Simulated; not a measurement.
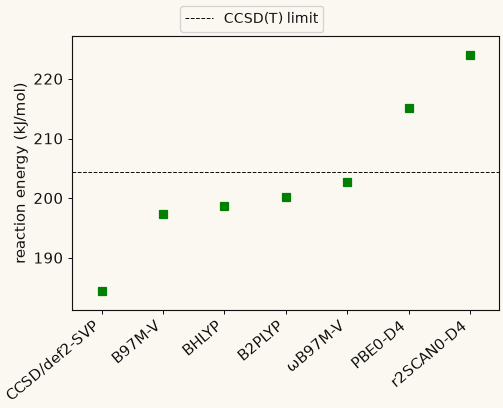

Electronic reaction energy of CH₅FOSi (OC(F)[SiH3]) → CH₃FO (OCF) + SiH₂ ([SiH2]) [singlet] (SMILES in brackets) at several levels (functionals in def2-TZVPP unless a basis is named), isolated molecules at PBE0-D4 triple-zeta geometries, minima by their frequencies, no zero-point or thermal terms. The line is frozen-core CCSD(T) at the basis limit (MP2 extrapolated from triple and quadruple zeta, plus CCSD(T) less MP2 in a smaller set). B2PLYP holds a correlation term that converges slowly with the basis, so part of the distance to the limit is basis error. No dispersion term is added to BHLYP and B2PLYP. The distance of CCSD/def2-SVP to the limit includes basis error. The limit lies 8.1 kJ/mol from CCSD(T)/def2-TZVPP, so the line itself is uncertain by a part of that.

**What do zero-point energy and temperature add?**

Zero-point change −5.9 kJ/mol; at 298.15 K and 1 bar the CCSD(T) limit plus thermal terms gives an enthalpy of reaction of 202.7 and a free energy of 157.2 kJ/mol (harmonic PBE0-D4 modes, ideal gas).

**Give the values.**

```tsv
level	kJ/mol	less CCSD(T) limit
CCSD/def2-SVP	184.4	−20.0
B97M-V	197.4	−7.0
BHLYP	198.8	−5.6
B2PLYP	200.1	−4.3
ωB97M-V	202.7	−1.7
PBE0-D4	215.0	10.6
r2SCAN0-D4	224.0	19.6
CCSD(T) limit	204.4	0.0
```
